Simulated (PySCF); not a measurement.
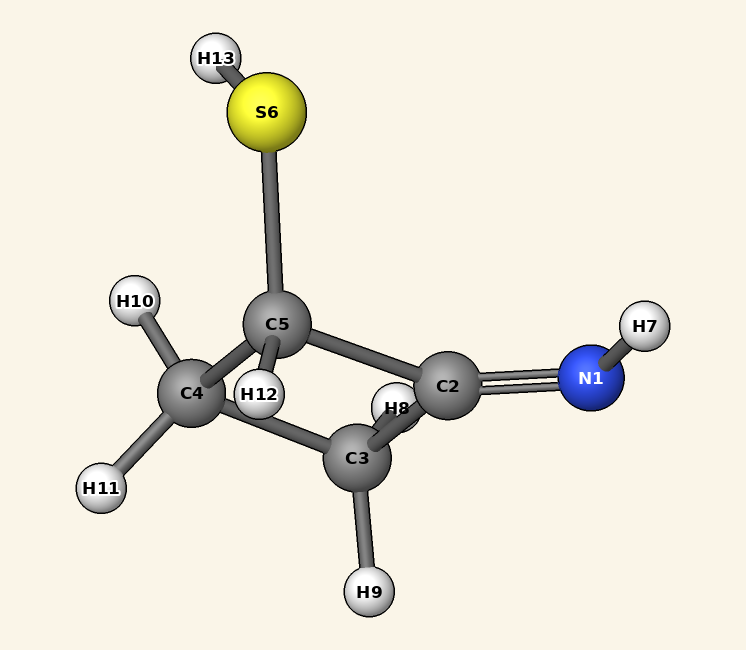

The questions are on Mulliken spin populations. Charge +1, doublet. The computed structure is the end point of a GFN2-xTB optimisation. No frequency run is at hand to confirm it as a minimum. Properties computed with UKS B3LYP, pcH-1 on C H N S, non-relativistic (PySCF 2.14.0).

List the Mulliken spin populations.

```csv
atom,value (e)
N1,0.40
C2,0.00
C3,0.08
C4,0.01
C5,0.10
S6,0.40
H7,0.02
H8,0.00
H9,0.00
H10,0.00
H11,0.00
H12,0.01
H13,−0.01
```

Mulliken values depend strongly on the basis set.

Time and hardware: the PySCF run behind this (13 atoms in its input) needed 24 s (wall time) on one thread of AMD EPYC 9B45, with a peak memory of 0.84 GiB. The host was shared with other jobs, which can slow a run.
